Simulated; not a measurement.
Run report: NbP, single-point calculation (part 1 of 2)

- system: NbP (disordered cell, 22 atoms in the cell)
- method: DFT PBE, scalar-relativistic, plane waves, PAW, no spin polarisation

It belongs to a series of runs on one base structure; here: last frame at 2400 K on a finer mesh. Figures and captions count atoms from 1; the log counts them from 0 in places.

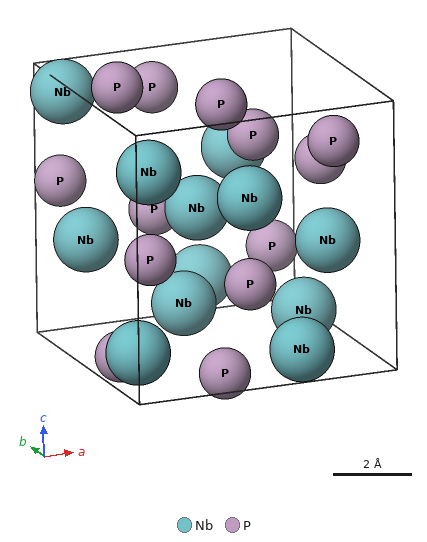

Fig. 1: The structure (spheres-only view of the cell of the calculation, seen slightly off an axis). An atom can appear more than once, as a periodic image.

### Input file
```yaml
crystal:
  lattice:
    - [7.099341, 0.007247, 0.097011]
    - [0.007247, 7.255308, 0.131698]
    - [0.097011, 0.131698, 7.112329]
  atoms:
    - { symbol: Nb, position: [0.0674926204, 0.6784372173, 0.4223002571] }
    - { symbol: Nb, position: [0.5108449241, 0.1869529265, 0.6517444357] }
    - { symbol: Nb, position: [0.0673701639, 0.8876728505, 0.9165624179] }
    - { symbol: Nb, position: [0.4250929628, 0.6317414106, 0.1519426672] }
    - { symbol: Nb, position: [0.4422806193, 0.5312598597, 0.5317928007] }
    - { symbol: Nb, position: [0.8339953502, 0.2456078809, 0.4373463105] }
    - { symbol: Nb, position: [0.7149749622, 0.8581329966, 0.6346841853] }
    - { symbol: Nb, position: [0.6346221157, 0.0038982418, 0.1219524789] }
    - { symbol: Nb, position: [0.8353559718, 0.4930938416, 0.1127395062] }
    - { symbol: Nb, position: [0.0609916302, 0.1614424334, 0.141187155] }
    - { symbol: Nb, position: [0.16379272, 0.2952134602, 0.7626656872] }
    - { symbol: P, position: [0.5643464202, 0.3284277376, 0.2862951079] }
    - { symbol: P, position: [0.4417238756, 0.2774696516, 0.9843716545] }
    - { symbol: P, position: [0.9219191408, 0.5278888022, 0.6553268323] }
    - { symbol: P, position: [0.0804972964, 0.9572371279, 0.5647872745] }
    - { symbol: P, position: [0.414402139, 0.8819805984, 0.4364501164] }
    - { symbol: P, position: [0.8573362017, 0.856704891, 0.2498165374] }
    - { symbol: P, position: [0.1790691676, 0.3292857827, 0.4260431513] }
    - { symbol: P, position: [0.4197865679, 0.9030664525, 0.8827764515] }
    - { symbol: P, position: [0.6701623615, 0.5511620382, 0.7687995113] }
    - { symbol: P, position: [0.8205061406, 0.1405411099, 0.8360966188] }
    - { symbol: P, position: [0.134560098, 0.520874903, 0.0218248838] }
basis:
  ecutwfc: 420
kpoints:
  mp_grid: { grid: [3, 3, 3] }
hamiltonian:
  xc: pbe
scf:
  occupations: { method: fermi_dirac, width: 0.2068 }
output:
  forces: true
  stress: true
  eigenvalues: true
  populations: true
  write_density: true
  write_potential: true
  elf: true
  volumetric_format: npy
```

Launch command:
```bash
dft run input.yaml --threads 2 --pin off --max-ram 5120MiB --backend cpu --events-out ev --progress --plain --runs-dir out
```

### The program's output
```
band count auto-derived: 126 (N_el = 198.0; filled up to band 99; 121 by the electrons, moments and atoms)
Engine: dft, x86_64-unknown-linux-gnu
Pseudopotentials: kind: paw
Pseudopotential: Nb, paw, valence charge 13, recommended cutoff 420 eV (normal), Nb.paw
Pseudopotential: P, paw, valence charge 5, recommended cutoff 420 eV (normal), P.paw
Functional definition: PBE
  parameter kappa = 0.804
  parameter beta = 0.06672455060314922
  exchange = pbe_x(kappa = kappa, mu = beta*pi^2/3)
  correlation = pbe_c(beta = beta)
Crystal: 22 atoms, lattice volume = 366.150 Å³
Basis set: ecut = 420 eV, 7133 PW (Γ), exchange–correlation on 96×100×96 points (8 copies of the dense FFT grid, shifted against one another)
Bands: 126, of which v1, the nominal top of the filled ones, is band 99 counted from 1 (98 counted from 0)
Symmetry: 1 space group operations
Space group: P1 (ITA 1), of the structure as read, at distance tolerance 7.2e-5 Å
k-points: 14 of 27 (time reversal used)
Non-local potential: Nb, projectors of the file, l = 0: 3, l = 1: 2, l = 2: 2, l = 3: 1
Non-local potential: P, projectors of the file, l = 0: 2, l = 1: 2, l = 2: 2
PAW form: soft (Blöchl's): semilocal exchange-correlation on the pseudo side does not see the compensation charge
PAW one-centre angular grid: Nb, 590 points (default); XC on 64 Gauss nodes
PAW one-centre angular grid: P, 110 points (default); XC on 64 Gauss nodes
Initial density: superposition of atomic densities (neutral atoms: chi_scale 0, normalization atom), corrected by the library's trained network
Initial wavefunctions: pseudopotential atomic-orbital guess
Functional: x = pbe(κ = 0.804, μ = 0.2195149727645171), c = pbe(β = 0.06672455060314922)
SCF iter   1: F=—  HF=-58389.963065 eV  |F-HF|=—  |Δ(HF+E_count)|=         —  Δρ=7.68e-3  dr2=4.59e-1  ethr=1.77e-3  ⟨swp⟩=6.5  Hψ=7435  notcnv=0
preconditioner: auto → Kerker (q_TF=auto, 2.463 Å⁻¹)  [metal: Δε(μ)=0.002 eV  Ē_g=6.258 eV  σ=0.207 eV  W_gap=0.00  n_scr=82 (ndim 8)  ℏωp=20.4 eV  f_vac=0.000  D(μ)=15.83/eV (n_scr^D=140)]
SCF iter   2: F=—  HF=-58389.933822 eV  |F-HF|=—  |Δ(HF+E_count)|=   2.92e-2  Δρ=4.23e-3  dr2=1.36e-1  ethr=2.32e-4  ⟨swp⟩=1.0  Hψ=2030  notcnv=0
SCF iter   3: F=—  HF=-58389.921416 eV  |F-HF|=—  |Δ(HF+E_count)|=   1.24e-2  Δρ=7.09e-4  dr2=4.59e-3  ethr=6.88e-5  ⟨swp⟩=2.6  Hψ=2460  notcnv=0
SCF iter   4: F=—  HF=-58389.920937 eV  |F-HF|=—  |Δ(HF+E_count)|=   4.79e-4  Δρ=2.40e-4  dr2=4.85e-4  ethr=2.32e-6  ⟨swp⟩=2.1  Hψ=2705  notcnv=0
SCF iter   5: F=—  HF=-58389.920877 eV  |F-HF|=—  |Δ(HF+E_count)|=   5.91e-5  Δρ=6.04e-5  dr2=2.97e-5  ethr=2.45e-7  ⟨swp⟩=2.2  Hψ=2285  notcnv=0
SCF iter   6: F=—  HF=-58389.920856 eV  |F-HF|=—  |Δ(HF+E_count)|=   2.10e-5  Δρ=1.74e-5  dr2=2.63e-6  ethr=1.50e-8  ⟨swp⟩=2.1  Hψ=2374  notcnv=0
SCF iter   7: F=—  HF=-58389.920856 eV  |F-HF|=—  |Δ(HF+E_count)|=   1.25e-8  Δρ=4.33e-6  dr2=1.39e-7  ethr=1.33e-9  ⟨swp⟩=2.0  Hψ=2657  notcnv=0
SCF iter   8: F=-58389.920856 eV  HF=-58389.920856 eV  |F-HF|=2.11e-9  |Δ(HF+E_count)|=   5.14e-9  Δρ=1.22e-6  dr2=9.59e-9  ethr=5.05e-11  ⟨swp⟩=11.3  Hψ=11726  notcnv=0
SCF 1 converged in 8 iterations: F = -58389.920856 eV  dr2 = 9.59e-9
  greatest PAW one-centre occupation: 0.998 electrons in one spin orbital (limit 2), on the Nb atom at site 10 (counted from 0), in its partial waves of l = 0
SCF converged after 8 iterations
Free energy (F): -58389.920856 eV
Harris-Foulkes:  -58389.920856 eV  (|F-HF|=2.11e-9)
Internal energy: -58387.673426 eV  (E = F + TS)
E sigma→0 (E₀):  -58388.797141 eV
Entropy (-TS):   -2.247430 eV (-102.156 meV/atom)
Fermi energy:    14.621929 eV
--- Per-component energies (eV) ---
  E_band       = -875.067880
  E_kinetic    = 5168.567447
  E_local      = -10637.219721  (includes V_loc(G=0)·N_el)
  E_nonlocal   = 1698.174237
  E_hartree    = 3600.626683
  E_xc         = -2625.928252
  E_vxc        = -3036.339093  (∫ρ·V_xc dr)
  E_paw        = -40074.039084  (= ΣΔE_a)
  E_vpaw       = -1269.504132  (= ΣTr[D̂ρ^β])
  E_aug_tail   = 0.000113  (compensation charges beyond the density's cutoff)
  E_ewald      = -15517.854849
  E_smearing   = -2.247430  (= −TS)
  E_closure    = -0.000000  (closes the sum)
  Σ components = -58389.920856   (vs F -58389.920856, Δ=0.00e0)
--- Forces (eV/Å), atoms counted from 1 ---
  atom   1  Nb     3.12306600    -0.92510297    -3.24808943
  atom   2  Nb     0.36887083    -0.81143188    -0.72130552
  atom   3  Nb    -0.50097346    -1.96173438    -0.31098774
  atom   4  Nb     0.67651024     0.42201776    -0.74221244
  atom   5  Nb    -0.65490773     1.60129399    -0.95235709
  atom   6  Nb     2.72825779    -0.41832411     2.60545882
  atom   7  Nb     0.39991016     0.63274063    -0.43741852
  atom   8  Nb    -3.95161918     3.38516355    -1.66982775
  atom   9  Nb    -3.57002429     0.55411329    -0.60406732
  atom  10  Nb     0.63152146     0.41202611    -0.70885398
  atom  11  Nb    -2.62366460    -0.32178724     0.84045714
  atom  12  P     -1.25951258     0.25580410    -0.53074623
  atom  13  P     -1.34178559     0.46591198     0.90418235
  atom  14  P      1.14460041    -1.98872942     0.74101311
  atom  15  P     -0.59834428     2.90459209     1.39731879
  atom  16  P      0.23621914    -0.91501331    -0.72839270
  atom  17  P      3.23455288    -2.66167999     1.71095502
  atom  18  P      0.86457188    -0.36868407    -1.15564640
  atom  19  P     -0.51641223    -0.70769765    -0.07416441
  atom  20  P     -2.70201376    -0.62780884     4.06313540
  atom  21  P      1.38741441    -0.03351502    -0.07459063
  atom  22  P      2.92376585     1.10782405    -0.30386651
  max |Σ_I F_I| component: 2.13e-5 eV/Å
--- Stress (GPa, compression-positive) ---
       17.517432      -3.199373      -1.852731
       -3.199373       4.701436      -3.308453
       -1.852731      -3.308453       6.838138
  P = ⅓ Tr σ = 9.6857 GPa (96.857 kbar)
--- Band table (eV; the first three rows and the last of 14) ---
  k-point 0: bands = ["-40.4798", "-40.4059", "-40.3839", "-40.3703", "-40.3458", "-40.3255", "-40.1918", "-40.1480", "-40.1193", "-40.1017", "-40.0628", "-17.0457", "-16.9876", "-16.8651", "-16.8279", "-16.7767", "-16.7247", "-16.7188", "-16.6842", "-16.6721", "-16.6415", "-16.6138", "-16.5846", "-16.5709", "-16.5663", "-16.5313", "-16.5147", "-16.4895", "-16.4681", "-16.4238", "-16.3953", "-16.3603", "-16.3372", "-16.3271", "-16.2782", "-16.2552", "-16.2245", "-16.2006", "-16.1462", "-16.1071", "-16.0814", "-15.9101", "-15.8238", "-15.6667", "0.6409", "1.7381", "2.6686", "3.3048", "3.7067", "3.7588", "3.9898", "4.2668", "4.7904", "4.8601", "5.4512", "8.2205", "8.3567", "8.4464", "8.8633", "8.9433", "9.0099", "9.2415", "9.4617", "9.6598", "9.7626", "9.9811", "10.0646", "10.1932", "10.3941", "10.4863", "10.6620", "10.7866", "10.8298", "10.9624", "11.1429", "11.4346", "11.5335", "11.6309", "11.9317", "11.9530", "12.0349", "12.1867", "12.3979", "12.5545", "12.7361", "12.7843", "12.9331", "13.0193", "13.1105", "13.3869", "13.6627", "13.8368", "13.8682", "13.9453", "14.0655", "14.1800", "14.3601", "14.4125", "14.5692", "14.7759", "14.8038", "14.9136", "15.0412", "15.2439", "15.4191", "15.4758", "15.5667", "15.7328", "15.8866", "16.0013", "16.0201", "16.1623", "16.2181", "16.3049", "16.4354", "16.4967", "16.6853", "16.7522", "16.8662", "16.9610", "17.0497", "17.1617", "17.3450", "17.5420", "17.7140", "17.9139"]
```

Time and hardware: the PBE single point behind this (22 atoms in its input) needed 1.8 min (wall time) on 2 threads of AMD EPYC (Zen 3), with a peak memory of 1.1 GiB. The host was shared, and the program was a development build.
